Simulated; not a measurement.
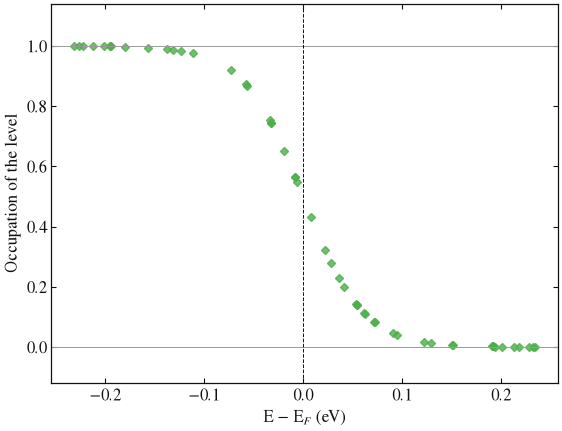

Occupations of the one-electron levels of the k mesh against their energy, from a run on Al, space group P6_3/mmc (No. 194), 2 atoms in the cell, with the program.

Q: Name the smearing function and its width.

A: Fermi-Dirac smearing with a width of 0.03 eV. The occupations stay between 0 and 1 and have long exponential tails; the slope at the Fermi level is 1/(4 × width).

Time and hardware: the run behind this (2 atoms in its input) took 18 s of wall time on one thread of Intel Xeon Platinum 8488C (Sapphire Rapids). The host was shared, so the time is rough. The program was a development build.
